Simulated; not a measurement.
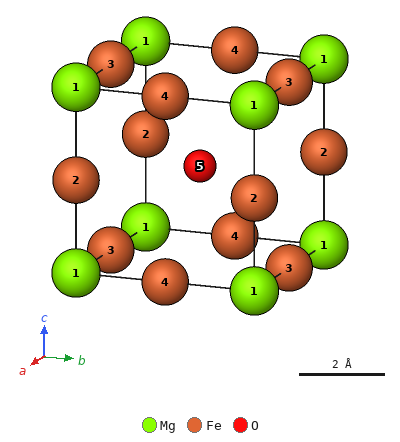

*The structure (ball-and-stick view of the cell of the calculation, seen slightly off an axis; atoms are numbered from 1 in the order of the input). An atom can appear more than once, as a periodic image.*

## Run report: MgFe₃O, band-structure calculation

- system: MgFe₃O (P4/mmm, 5 atoms in the cell)
- method: DFT PBE, scalar-relativistic, plane waves, PAW, spin-polarised

The structure was made by a generator, so it may or may not be a known phase. Figures and captions count atoms from 1; the log counts them from 0 in places.

The input
```yaml
crystal:
  lattice:
    - [4.5446651899, 0.0, 0.0]
    - [0.0, 4.5446651899, 0.0]
    - [0.0, 0.0, 4.5642233922]
  atoms:
    - { symbol: Mg, position: [0.0, 0.0, 0.0] }
    - { symbol: Fe, position: [0.0, 0.0, 0.5], spin: -3.1 }
    - { symbol: Fe, position: [0.5, 0.0, 0.0], spin: 3.15 }
    - { symbol: Fe, position: [0.0, 0.5, 0.0], spin: 3.15 }
    - { symbol: O, position: [0.5, 0.5, 0.5], spin: 0.23 }
basis:
  ecutwfc: 420
kpoints:
  mp_grid: { grid: [8, 8, 8] }
  band_path:
    path:
      - [[0.0, 0.0, 0.0], [0.0, 0.5, 0.0], [0.5, 0.5, 0.0], [0.0, 0.0, 0.0], [0.0, 0.0, 0.5], [0.0, 0.5, 0.5], [0.5, 0.5, 0.5], [0.0, 0.0, 0.5]]
      - [[0.0, 0.5, 0.0], [0.0, 0.5, 0.5]]
      - [[0.5, 0.5, 0.0], [0.5, 0.5, 0.5]]
    npoints: 14
hamiltonian:
  xc: pbe
scf:
  occupations: { method: gaussian, width: 0.1 }
  n_extra_bands: 12
output:
  forces: true
  stress: true
  eigenvalues: true
  populations: true
  dos: { projected: true, de: 0.02, nscf_kmesh: { grid: [10, 10, 10] } }
  bader: true
  write_density: true
  write_potential: true
  elf: true
  volumetric_format: npy
magnetization:
  spin_polarized: true
checkpoint:
  read: start.run
  write: ck
  compress: false
  write_wavefunctions: false
  write_every: 100000
```

Machine: 1 thread of AMD EPYC (Zen 3), 189 GiB of memory available, shared host.

Launched with:
```bash
dft run input.yaml --threads 1 --pin off --max-ram 2560MiB --backend cpu --events-out ev --progress --plain --runs-dir out
```

Log
```
Warning: the band count 44 (scf.n_extra_bands) hosts the net moment |M| = 3.4300 μB (N_el = 64) but caps the reachable moment at 2·n_bands − N_el = 24.0000 μB, below the 45 bands that the automatic rule leaves for it — a moment growing past the seed, or the majority channel's smearing tail, pins there with fewer empty majority states than that count leaves; raise or omit scf.n_extra_bands unless the cap is intended
Warning: checkpoint.read: spin seed differs: saved f0ee4aa25c3a…, current 90ac27197a87…; the loaded state replaces the seed-built initial guess (but the starting_ns of a DFT+U solve that opens without the state's occupation matrices), so the run may converge into the producing seed's basin, or, where the symmetry group that follows from this deck's starting moments and starting_ns does not hold the saved magnetisation, lose that magnetisation at its first build. Where atoms have moved since the state was saved, this difference can also decide whether moments are moved with them. A self-consistent run of this deck without the state starts from its starting moments and, under a DFT+U term, its starting_ns
scf.n_extra_bands = 12 over 32 filled bands (N_el = 64.0): the run solves 44 bands
Engine: dft, x86_64-unknown-linux-gnu
Pseudopotentials: kind: paw
Pseudopotential: Mg, paw, valence charge 10, recommended cutoff 420 eV (normal), Mg.paw
Pseudopotential: Fe, paw, valence charge 16, recommended cutoff 420 eV (normal), Fe.paw
Pseudopotential: O, paw, valence charge 6, recommended cutoff 420 eV (normal), O.paw
Functional definition: PBE
  parameter kappa = 0.804
  parameter beta = 0.06672455060314922
  exchange = pbe_x(kappa = kappa, mu = beta*pi^2/3)
  correlation = pbe_c(beta = beta)
Crystal: 5 atoms, lattice volume = 94.269 Å³
Basis set: ecut = 420 eV, 1847 PW (Γ), exchange–correlation on 64×64×64 points (8 copies of the dense FFT grid, shifted against one another)
Bands: 44, of which v1, the nominal top of the filled ones, is band 32 counted from 1 (31 counted from 0)
Symmetry: 16 space group operations
Space group: P4/mmm (ITA 123), of the structure as read, at distance tolerance 4.6e-5 Å
Magnetic group: BNS 123.339 (UNI 999), of the structure as read, at distance tolerance 4.6e-5 Å
k-points: 75 of 512
Non-local potential: Mg, projectors of the file, l = 0: 3, l = 1: 2, l = 2: 1
Non-local potential: Fe, projectors of the file, l = 0: 3, l = 1: 2, l = 2: 3, l = 3: 1
Non-local potential: O, projectors of the file, l = 0: 2, l = 1: 2, l = 2: 1
PAW form: soft (Blöchl's): semilocal exchange-correlation on the pseudo side does not see the compensation charge
PAW one-centre angular grid: Mg, 110 points (default); XC on 64 Gauss nodes
PAW one-centre angular grid: Fe, 590 points (default); XC on 64 Gauss nodes
PAW one-centre angular grid: O, 110 points (default); XC on 64 Gauss nodes
Initial density: read from a saved state, or passed on in memory by an earlier SCF of this step, an earlier step, the calling program or the single point that the run made first
Stability of the state it starts from, as read at its close in the collinear treatment: not read negative (Ritz values of 1 − χ₀K, real part plus size of imaginary part, from 0.96 to 3.7, by its mixing steps under the symmetry group of the SCF that read it); its run was given moments
Starting moments: Σ|m| = 9.63 μB on 4 of 5 sites; this step starts from the density that it was given
Initial wavefunctions: pseudopotential atomic-orbital guess
Functional: x = pbe(κ = 0.804, μ = 0.2195149727645171), c = pbe(β = 0.06672455060314922)
iter 1 solved again at ethr=4.70e-7 eV; its pass at ethr=3.10e-3 eV (dr2=3.01e-4 eV) is discarded
SCF iter   1: F=—  HF=-15920.225620 eV  |F-HF|=—  |Δ(HF+E_count)|=         —  Δρ=4.48e-7 (↑4.48e-7 ↓4.40e-7)  dr2=2.31e-10  dr2_m=9.26e-11  M=3.225 μB ∫|m|=9.735 μB  β_m=0.30  ethr=4.70e-7  ⟨swp⟩=3.0  Hψ=40361  notcnv=0
eigensolver tolerance schedule: the retry pair's looser diagonalisation over-reported the residual by 1302873.05 of it (diagonalisation noise at an unbounded share of the residual, at the tolerance the schedule requests for it); recorded, not acted on — ethr = c·dr2/N_el stays at c = 1.0e-1
preconditioner: auto → Kerker (q_TF=auto, 2.558 Å⁻¹)  [metal: Δε(μ)=0.003 eV  Ē_g=6.143 eV  σ=0.100 eV  W_gap=0.02  n_scr=26 (ndim 8)  ℏωp=21.6 eV  f_vac=0.006  D(μ)=6.50/eV (n_scr^D=80)]
spin=Collinear: Kerker preconditioning applied to the charge; magnetization (m = ρ↑ − ρ↓) channel mixes plain (no charge-response kernel on spin).
SCF iter   2: F=—  HF=-15920.225617 eV  |F-HF|=—  |Δ(HF+E_count)|=   2.61e-6  Δρ=2.91e-7 (↑2.91e-7 ↓2.85e-7)  dr2=2.86e-10  dr2_m=3.97e-12  M=3.225 μB ∫|m|=9.735 μB  β_m=0.26  ethr=1.00e-12  ⟨swp⟩=10.9  Hψ=42876  notcnv=0
SCF iter   3: F=-15920.225617 eV  HF=-15920.225617 eV  |F-HF|=1.82e-11  |Δ(HF+E_count)|=  1.82e-11  Δρ=1.21e-7 (↑1.21e-7 ↓7.52e-8)  dr2=1.98e-11  dr2_m=5.21e-12  M=3.225 μB ∫|m|=9.735 μB  ethr=1.00e-12  ⟨swp⟩=4.1  Hψ=25778  notcnv=0
SCF 1 converged in 3 iterations: F = -15920.225617 eV  dr2 = 1.98e-11
  greatest PAW one-centre occupation: 1.005 electrons in one spin orbital (limit 2), on the Fe atom at site 1 (counted from 0), in its partial waves of l = 1
WARN: this result may not be the lowest state: it starts from a saved state, and a run that led to that state saw a lower one. See that run's warnings
NSCF: frozen V_eff on 129 k-points
NSCF: frozen V_eff on 126 k-points
SCF converged after 3 iterations
Magnetization: 3.2247 μB (33.6123 up, 30.3877 down)
Absolute magnetization: 9.7356 μB (∫|ρ↑−ρ↓|, with the PAW one-centre terms)
Spin contamination: 3.2482 ħ² per cell (⟨S²⟩ above its minimum at these occupations)
Per-site moments (μB) at R_I (Å): [(-0.018176390301375033, 0.9373371954168751), (-2.815633510165332, 0.94137107464125), (2.8657454411913514, 0.9373371954168751), (2.865745441191351, 0.9373371954168751), (0.20920192011655844, 1.3255949742753046)]
Free energy (F): -15920.225617 eV
Harris-Foulkes:  -15920.225617 eV  (|F-HF|=1.82e-11)
Internal energy: -15920.193129 eV  (E = F + TS)
E sigma→0 (E₀):  -15920.209373 eV
Entropy (-TS):   -0.032488 eV (-6.498 meV/atom)
Fermi energy:    7.066033 eV
--- Per-component energies (eV) ---
  E_band       = -1524.472104
  E_kinetic    = 1275.801096
  E_local      = -11361.053971  (includes V_loc(G=0)·N_el)
  E_nonlocal   = 833.713036
  E_hartree    = 4639.628841
  E_xc         = -441.509661
  E_vxc        = -566.487849  (∫ρ·V_xc dr)
  E_paw        = -4564.982088  (= ΣΔE_a)
  E_vpaw       = -985.706612  (= ΣTr[D̂ρ^β])
  E_aug_tail   = 0.004575  (compensation charges beyond the density's cutoff)
  E_ewald      = -6301.794956
  E_smearing   = -0.032488  (= −TS)
  E_closure    = -0.000000  (closes the sum)
  Σ components = -15920.225617   (vs F -15920.225617, Δ=0.00e0)
--- Forces (eV/Å), atoms counted from 1 ---
  atom   1  Mg    -0.00000000    -0.00000000     0.00000000
  atom   2  Fe    -0.00000000     0.00000000     0.00000000
  atom   3  Fe     0.00000000     0.00000000     0.00000000
  atom   4  Fe     0.00000000     0.00000000     0.00000000
  atom   5  O      0.00000000     0.00000000     0.00000000
  max |Σ_I F_I| component: 8.66e-29 eV/Å
--- Stress (GPa, compression-positive) ---
        0.000690       0.000000       0.000000
        0.000000       0.000690       0.000000
        0.000000       0.000000       0.002747
  P = ⅓ Tr σ = 0.0014 GPa (0.014 kbar)
--- Band table (eV; the first three rows and the last of 150) ---
  k-point 0 ↑: bands = ["-81.7489", "-81.7472", "-78.3422", "-67.6810", "-48.1692", "-48.1692", "-47.9945", "-47.9923", "-47.3057", "-47.3057", "-44.5103", "-44.5103", "-44.4416", "-34.4450", "-34.4450", "-34.4324", "-8.7934", "1.0916", "3.7344", "3.9368", "4.0514", "4.0514", "4.1182", "4.2211", "4.3998", "4.6320", "4.6320", "5.3108", "5.3249", "5.5193", "5.5193", "7.0386", "7.0386", "7.1643", "7.4632", "7.6771", "8.7131", "8.7553", "8.7553", "10.3031", "10.4768", "15.3099", "15.4049", "15.8607"]
  k-point 1 ↑: bands = ["-81.7489", "-81.7472", "-78.3422", "-67.6811", "-48.1692", "-48.1692", "-47.9945", "-47.9924", "-47.3057", "-47.3057", "-44.5103", "-44.5103", "-44.4408", "-34.4450", "-34.4450", "-34.4340", "-8.7906", "1.1520", "3.7078", "3.9404", "4.0267", "4.0267", "4.1038", "4.2414", "4.4029", "4.6421", "4.6421", "5.3195", "5.3250", "5.5754", "5.5754", "6.9107", "6.9107", "7.1767", "7.4452", "7.6730", "8.1455", "8.9319", "8.9319", "10.3132", "11.1545", "14.8019", "15.4211", "15.4211"]
  k-point 2 ↑: bands = ["-81.7489", "-81.7471", "-78.3421", "-67.6812", "-48.1692", "-48.1692", "-47.9945", "-47.9924", "-47.3057", "-47.3057", "-44.5103", "-44.5103", "-44.4391", "-34.4451", "-34.4451", "-34.4379", "-8.7841", "1.3086", "3.6355", "3.9490", "3.9713", "3.9713", "4.1116", "4.2875", "4.4142", "4.6694", "4.6694", "5.2598", "5.3250", "5.7178", "5.7178", "6.6423", "6.6423", "7.1701", "7.2092", "7.6319", "7.6631", "9.3251", "9.3251", "10.3430", "12.2030", "13.9116", "14.5599", "14.5599"]
  k-point 74 ↓: bands = ["-81.6300", "-78.4013", "-78.4013", "-67.6944", "-48.0554", "-48.0554", "-47.0051", "-44.5612", "-44.5549", "-44.5439", "-44.5380", "-44.5369", "-44.5369", "-34.4691", "-34.4641", "-34.4641", "-8.4084", "3.7384", "3.9514", "3.9514", "4.1109", "4.1336", "4.8627", "5.0408", "5.2026", "5.2026", "5.4441", "5.9978", "5.9978", "7.1857", "7.3074", "7.4223", "7.4223", "7.8069", "7.8069", "7.9205", "8.7875", "9.1071", "9.1071", "9.9847", "9.9847", "10.2571", "16.5109", "17.3282"]
--- Löwdin populations: 5 sites ---
  site symbol       q [e]    m [muB]
     0     Mg      9.1448    -0.0024
     1     Fe     15.7261    -3.1213
     2     Fe     15.7337     3.1103
     3     Fe     15.7337     3.1103
     4      O      6.8383     0.2142
  spilling = 0.012866 (of n_electrons = 64.000000)
--- Bader charges: 5 sites ---
  site symbol  charge [e]  shift [e]    m [muB]
     0     Mg      1.1985     0.0026    -0.0293
     1     Fe     -0.0955     0.0009    -3.1775
     2     Fe     -0.0981     0.0008     3.1143
     3     Fe     -0.0981     0.0008     3.1143
     4      O     -0.9068     0.0000     0.2028
  estimated error of the sums over rays = 6.3e-4 e
```

File bader_charges.tsv
```
# site	symbol	x_ang	y_ang	z_ang	partial_charge_e	electrons	volume_ang3	relative_density_drop	shared_charge_e	partial_wave_shift_e	spin_moment_mub
# quadrature_error_electrons = 6.3e-4
0	Mg	0.0000	0.0000	0.0000	1.19852	10.80148	6.18	-	1.19852	0.00258	-0.02928
1	Fe	0.0000	0.0000	2.2821	-0.09550	26.09550	22.54	-	-0.09550	0.00088	-3.17746
2	Fe	2.2723	0.0000	0.0000	-0.09811	26.09811	22.51	-	-0.09811	0.00085	3.11430
3	Fe	0.0000	2.2723	0.0000	-0.09811	26.09811	22.51	-	-0.09811	0.00085	3.11430
4	O	2.2723	2.2723	2.2821	-0.90680	8.90680	20.53	-	-0.90680	0.00000	0.20283
```

File populations.tsv
```
# site	symbol	l	j	q_up	q_dn
# orbitals = lowdin
# n_electrons = 64.000000
# spilling = 0.012866
0	Mg	0_2S	-	0.995705	0.995605
0	Mg	0_3S	-	0.575943	0.578523
0	Mg	1_2P	-	2.999527	2.999462
1	Fe	0_3S	-	0.997191	0.996985
1	Fe	0_4S	-	0.410529	0.543172
1	Fe	1_3P	-	2.998724	2.999018
1	Fe	2_3D	-	1.895972	4.884538
2	Fe	0_3S	-	0.996926	0.997139
2	Fe	0_4S	-	0.516799	0.449871
2	Fe	1_3P	-	2.999053	2.998710
2	Fe	2_3D	-	4.909177	1.865982
3	Fe	0_3S	-	0.996926	0.997139
3	Fe	0_4S	-	0.516799	0.449871
3	Fe	1_3P	-	2.999053	2.998710
3	Fe	2_3D	-	4.909177	1.865982
4	O	0_2S	-	0.996492	0.995287
4	O	1_2P	-	2.529790	2.316769
```

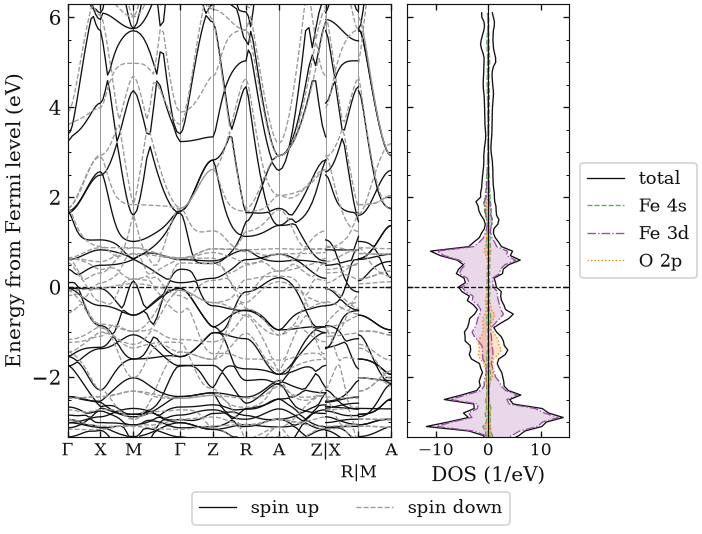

*Band structure along Γ–X–M–Γ–Z–R–A–Z|X–R|M–A and density of states (projected on Löwdin-orthogonalised atomic shells), with energies from the Fermi level.*

Bands cross the Fermi level: a metal at this level of theory.

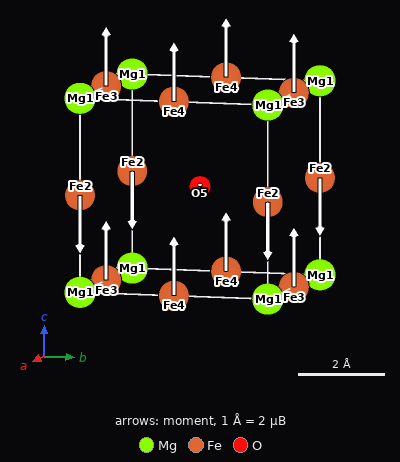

*Magnetic moments of the sites as white arrows (ball-and-stick view of the cell of the calculation, seen slightly off an axis; atoms are numbered from 1 in the order of the input); small moments hardly show. The run is collinear, so the axis drawn is arbitrary.*

Site moments: Fe3, Fe4 (2.87 μB); Fe2 (−2.82 μB); O5 (0.21 μB). They are counted near the atoms and needn't add up to the moment of the cell.

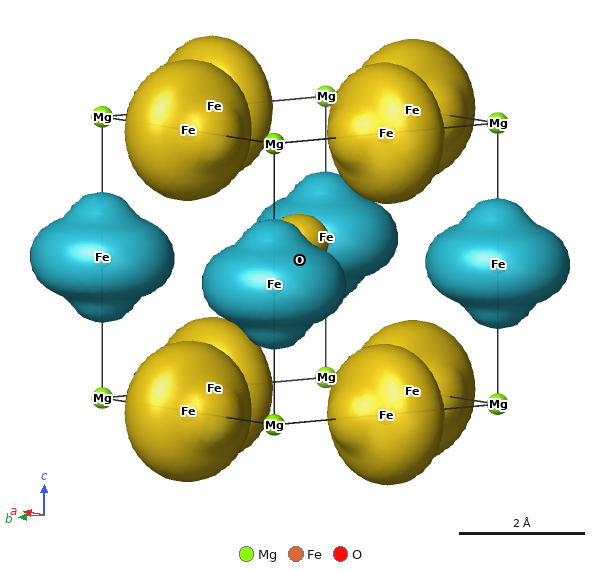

*Isosurfaces of the spin density (up minus down) at +0.08 (yellow) and −0.08 e/Å³ (cyan), seen at an oblique angle. Sticks mark near contacts. The outline is the cell set on symmetry axes of the magnetic structure.*

The spin density sits on Fe: +2.9 μB (×2) and −2.8 μB in one cell of 5 atoms: ferrimagnetic. The cell of the calculation (5 atoms) carries 3.2 μB net. In a PAW calculation such maps are meaningful between the atoms, not at the nuclei.

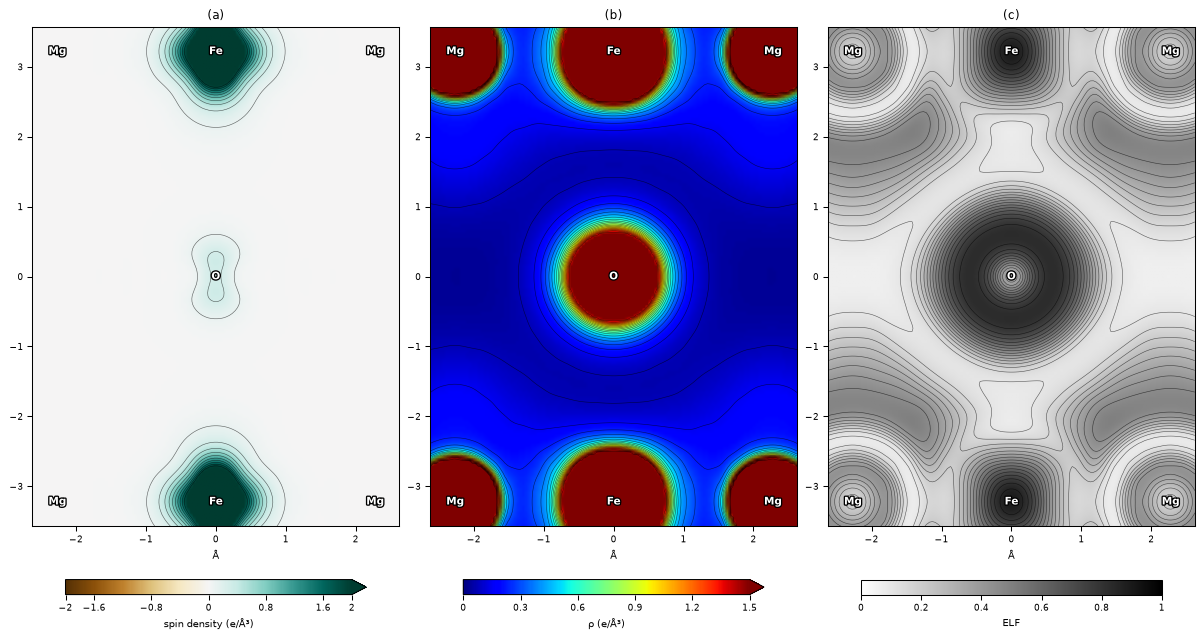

*(a) spin density (up minus down); (b) valence pseudo-density; (c) electron localisation function on the (011) plane of the conventional cell of the magnetic structure.*

Atoms in the plane: Mg, Fe and O. Mg–Fe (2.27 Å): the density is about 0.32 e/Å³ at the midpoint; the ELF is about 0.15 at the midpoint; no localised pair between them. Away from the nuclei the density in this plane falls to 0.03 e/Å³ at its lowest. The strong features right at Fe lie inside the PAW spheres (semicore, d or f shells) and say nothing about bonding. The spin density sits on Fe: +2.9 μB (×2) and −2.8 μB in one cell of 5 atoms: ferrimagnetic. The cell of the calculation (5 atoms) carries 3.2 μB net.

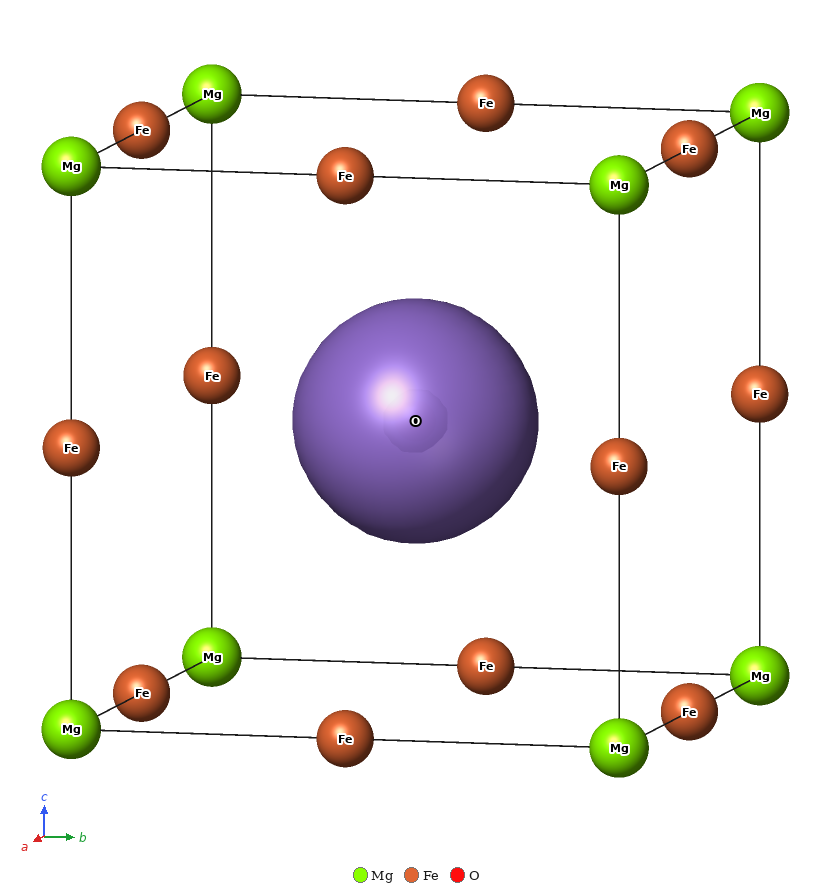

*Isosurface of the ELF at 0.6 (purple), seen slightly off an axis. Core shells and regions of very low density are left out. Sticks mark near contacts. The outline is the cell set on symmetry axes of the magnetic structure.*

Values along the shortest contacts: Mg–Fe (2.27 Å): the ELF is about 0.15 at the midpoint; no shared electron pair.

Summary

```json
{"quantity": "outcome", "value": "converged"}
{"quantity": "space group (tolerance 0.01 Å)", "value": "P4/mmm (123)"}
{"quantity": "electrons treated", "value": "64"}
{"quantity": "free energy", "value": "−15920.2256 eV"}
{"quantity": "Fermi energy", "value": "7.066 eV"}
{"quantity": "gap on the k-point mesh", "value": "none (metallic)"}
{"quantity": "net moment of the cell", "value": "3.22 μB"}
{"quantity": "integrated absolute moment", "value": "9.74 μB"}
{"quantity": "pressure", "value": "0.00 GPa"}
{"quantity": "largest force (length of the vector)", "value": "under 0.001 eV/Å"}
{"quantity": "wall time", "value": "6.1 min"}
{"quantity": "peak memory", "value": "0.72 GiB"}
```

Notes on the run: the state was not tested for a lower one. A lower state was found for this cell.
